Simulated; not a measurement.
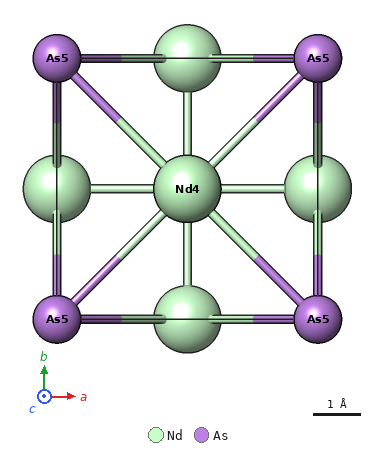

Crystalline Nd4As (a generated structure, set up in Pm-3m), before the relaxation. A ball-and-stick model of the cell of the calculation, seen along the c axis.

Level of theory: DFT PBE, scalar-relativistic, plane waves, PAW; 4f electrons in the core of a trivalent norm-conserving potential.

Input file:
```yaml
crystal:
  lattice:
    - [5.6351494621, 0.0, 0.0]
    - [0.0, 5.6351494621, 0.0]
    - [0.0, 0.0, 5.6351494621]
  atoms:
    - { symbol: Nd, position: [0.5, 0.5, 0.5] }
    - { symbol: Nd, position: [0.0, 0.5, 0.5] }
    - { symbol: Nd, position: [0.5, 0.0, 0.5] }
    - { symbol: Nd, position: [0.5, 0.5, 0.0] }
    - { symbol: As, position: [0.0, 0.0, 0.0] }
basis:
  ecutwfc: 660
kpoints:
  mp_grid: { grid: [8, 8, 8] }
hamiltonian:
  xc: pbe
  pseudopotentials:
    kind: paw
    paw: { Nd: "pseudopotentials/pbe/nc/lanthanide_3plus/Nd.nc.paw" }
scf:
  occupations: { method: gaussian, width: 0.1 }
output:
  forces: true
  stress: true
  eigenvalues: true
relax:
  adjacent_minimum: "off"
  f_tol: 0.01
  max_steps: 80
  cell: { stress_tol: 0.05 }
```

Run as
```bash
dft run input.yaml --threads 1 --pin off --max-ram 2560MiB --backend cpu --events-out ev --progress --plain --runs-dir out
```

Q: Predict the outcome.

A: The energy falls by 0.6 meV per atom in 2 accepted moves (3 points after the start). All forces vanish by symmetry, so only the cell relaxes. The pressure goes from 0.42 to 0.00 GPa. At 1 point the geometry stayed and the basis and grid were re-selected for the new cell (energy shift of less than 0.05 meV per atom at most each time). The atoms keep their places relative to the cell (all moves are under 0.005 Å). The drawn cell changes as follows: a = b = c 5.635 → 5.661 Å (+0.5 %); the volume changes by +1.4 %. Some distances before and after: Nd2–As5 3.985 → 4.003 Å, Nd1–Nd2 2.818 → 2.831 Å. The space group stays Pm-3m (No. 221).

History of the run:

| step | E − E(0), meV/atom | pressure, GPa | volume, Å³/atom | note |
| --- | --- | --- | --- | --- |
| 0 | 0.00 | 0.42 | 35.789 |  |
| 1 | -0.61 | 0.10 | 36.174 |  |
| 2 | -0.64 | 0.00 | 36.291 |  |
| 3 | -0.65 | 0.00 | 36.291 | same geometry, new basis |

Final geometry:

```
Nd As
1.0
     5.66140    0.00000    0.00000
     0.00000    5.66140    0.00000
     0.00000    0.00000    5.66140
Nd As
4 1
Direct
  0.50000 0.50000 0.50000
  0.00000 0.50000 0.50000
  0.50000 0.00000 0.50000
  0.50000 0.50000 0.00000
  0.00000 0.00000 0.00000
```

The PBE cell relaxation behind this (5 atoms in its input) needed 3.8 min of wall time on one thread of Intel Xeon at 2.5 GHz (Skylake/Cascade Lake), with a peak memory of 0.68 GiB. The host was shared, so the time is rough. The program was a development build.
